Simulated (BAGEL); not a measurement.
**GaCl (SMILES [Cl][Ga]): HF/6-31G(d) (density fitting with qzvpp-jkfit, spherical functions)**

What is the energy change on altering one bond length of GaCl at HF/6-31G* (density fitting with qzvpp-jkfit, spherical functions)? 

The calculation is run with BAGEL 1.2.2.

18 further runs of the same task are left out: 6 that didn't finish, 12 set aside as unsound or not needed.

## (1) The structure to begin with

The species is GaCl (2 atoms), meant as a singlet with charge 0. As SMILES, `[Cl][Ga]`. Geometry: a GFN2-xTB relaxation, a rough one for these elements and not checked as a minimum.

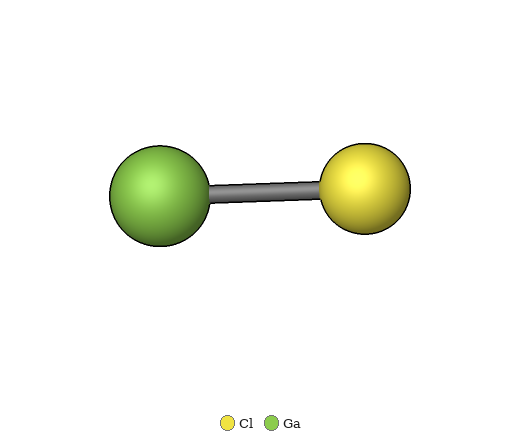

Viewed from a chosen angle; chlorine yellow, gallium green.

## (2) The energy at HF/6-31G(d) (density fitting with qzvpp-jkfit, spherical functions)

Input file hf.json:

```json
{ "bagel" : [

{
  "title" : "molecule",
  "basis" : "6-31gs.json",
  "df_basis" : "qzvpp-jkfit",
  "angstrom" : true,
  "geometry" : [
    { "atom" : "Cl", "xyz" : [    0.000000,    0.000000,    0.000000 ] },
    { "atom" : "Ga", "xyz" : [    0.000000,    0.000000,    2.168600 ] }
  ]
},
{
  "title" : "hf"
},
{
  "title" : "print",
  "file" : "orbitals.molden",
  "orbitals" : true
}

]}
```

The basis set 6-31G* is read from a file made from the Basis Set Exchange's data (not shown).

Command:

```console
$ BAGEL_NUM_THREADS=1 BAGEL hf.json > hf.out
```

Log:

```text
* using 1 threads per process

  ===============================================================
  ===============================================================

  *** Geometry ***

  { "atom" : "Cl", "xyz" : [      0.000000,      0.000000,      0.000000 ] },
  { "atom" : "Ga", "xyz" : [      0.000000,      0.000000,      4.098060 ] },

  Number of auxiliary basis functions:      394

  Since a DF basis is specified, we compute 2- and 3-index integrals:
    o Being stored without compression. Storage requirement is 0.008 GB

  Number of basis functions:       50
  Number of electrons      :       48

    * METHOD: MOLECULE                             0.14

  *** RHF ***

  === Nuclear Repulsion ===
   128.5974315333

      * DIIS with orbital gradients will be used.

  === RHF iteration (6-31gs.json) ===
      0      -2382.45912185          0.01083012           0.03
      1      -2382.50757919          0.00553930           0.03
      2      -2382.51762210          0.00103764           0.03
      3      -2382.51814508          0.00036461           0.03
      4      -2382.51825874          0.00007496           0.03
      5      -2382.51826389          0.00001906           0.03
      6      -2382.51826420          0.00000562           0.03
      7      -2382.51826423          0.00000097           0.03
      8      -2382.51826423          0.00000039           0.03
      9      -2382.51826423          0.00000009           0.03
     10      -2382.51826423          0.00000002           0.03
     11      -2382.51826423          0.00000000           0.03
    * SCF iteration converged.

    * Permanent dipole moment:
           (    0.000000,    -0.000000,    -0.855092) a.u.

    * METHOD: HF                                   0.45

    * METHOD: PRINT                                0.01

  ===============================================================
```

Run time: 0.73 s. Hardware: 1 thread of Arm Neoverse V1, shared host.

## (3) The distorted shape at the same level

Input file job.json:

```json
{ "bagel": [

{
  "title": "molecule",
  "basis": "6-31gs.json",
  "df_basis": "qzvpp-jkfit",
  "angstrom": "true",
  "geometry": [
    { "atom": "Cl", "xyz": [    0.000000,    0.000000,   -1.734900 ] },
    { "atom": "Ga", "xyz": [    0.000000,    0.000000,    2.168600 ] }
  ]
},
{ "title": "hf", "charge": 0 },
{ "title": "print", "file": "orbitals.molden", "orbitals": "true" }

]}
```

The basis set 6-31G* is read from a file made from the Basis Set Exchange's data (not shown).

Command:

```console
$ BAGEL_NUM_THREADS=1 BAGEL job.json > job.out
```

Log:

```text
* using 1 threads per process

  ===============================================================
  ===============================================================

  *** Geometry ***

  { "atom" : "Cl", "xyz" : [      0.000000,      0.000000,     -3.278486 ] },
  { "atom" : "Ga", "xyz" : [      0.000000,      0.000000,      4.098060 ] },

  Number of auxiliary basis functions:      394

  Since a DF basis is specified, we compute 2- and 3-index integrals:
    o Being stored without compression. Storage requirement is 0.008 GB

  Number of basis functions:       50
  Number of electrons      :       48

    * METHOD: MOLECULE                             0.13

  *** RHF ***

  === Nuclear Repulsion ===
    71.4426514725

      * DIIS with orbital gradients will be used.

  === RHF iteration (6-31gs.json) ===
      0      -2382.34450034          0.00984368           0.03
      1      -2382.40536590          0.00486630           0.03
      2      -2382.41623893          0.00081587           0.03
      3      -2382.41665462          0.00034825           0.03
      4      -2382.41677049          0.00011625           0.03
      5      -2382.41679518          0.00003841           0.03
      6      -2382.41679849          0.00000841           0.02
      7      -2382.41679862          0.00000163           0.02
      8      -2382.41679863          0.00000067           0.03
      9      -2382.41679863          0.00000023           0.03
     10      -2382.41679863          0.00000007           0.02
     11      -2382.41679863          0.00000002           0.03
     12      -2382.41679863          0.00000001           0.03
    * SCF iteration converged.

    * Permanent dipole moment:
           (   -0.000000,     0.000000,    -5.851874) a.u.

    * METHOD: HF                                   0.46

    * METHOD: PRINT                                0.01

  ===============================================================
```

Wall time 0.72 s (1 thread of Arm Neoverse V1, shared host).

## (4) What came out

At HF/6-31G* (density fitting with qzvpp-jkfit, spherical functions):

```
                                                           quantity           value
                                          first shape: total energy  -2382.51826 Eh
                                         first shape: dipole moment          2.17 D
                                           first shape: HOMO energy        -9.51 eV
                                           first shape: LUMO energy         0.86 eV
                                         first shape: HOMO–LUMO gap        10.37 eV
                                      distorted shape: total energy  -2382.41680 Eh
                                     distorted shape: dipole moment         14.87 D
                                       distorted shape: HOMO energy        -7.98 eV
                                       distorted shape: LUMO energy        -1.42 eV
                                     distorted shape: HOMO–LUMO gap         6.56 eV
energy change with the Cl1–Ga2 bond stretched from 2.169 to 3.904 Å        2.761 eV
```

**Reading.** With the Cl1–Ga2 bond stretched from 2.169 to 3.904 Å the energy rises by 2.76 eV (64 kcal/mol). The first shape isn't relaxed at this level, so the change isn't measured from a minimum.
